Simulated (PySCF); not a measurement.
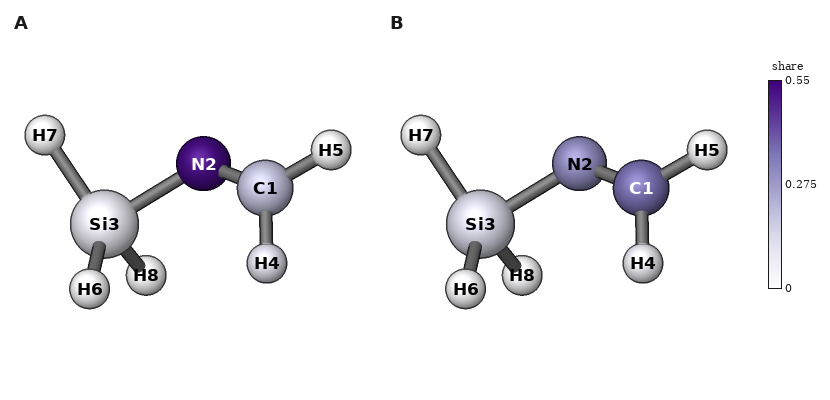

Each panel colours the atoms by their Löwdin share in one orbital (up to four of the largest shares; other atoms are shown as zero). Geometry: a distorted geometry made from a computed GFN2-xTB structure, not a minimum. Method: PBE0/def2-SVPD (PySCF 2.14.0).

> The panels show the HOMO, LUMO, in some order. Which is which?

A: HOMO, −6.96 eV; N2 0.53, C1 0.18, H4 0.10, Si3 0.08
B: LUMO, −0.85 eV; C1 0.36, N2 0.30, Si3 0.12, H4 0.06

Run time: the TDDFT PBE0/def2-SVPD run behind this (8 atoms in its input) took 4.1 s of wall time on one thread (processor not recorded).
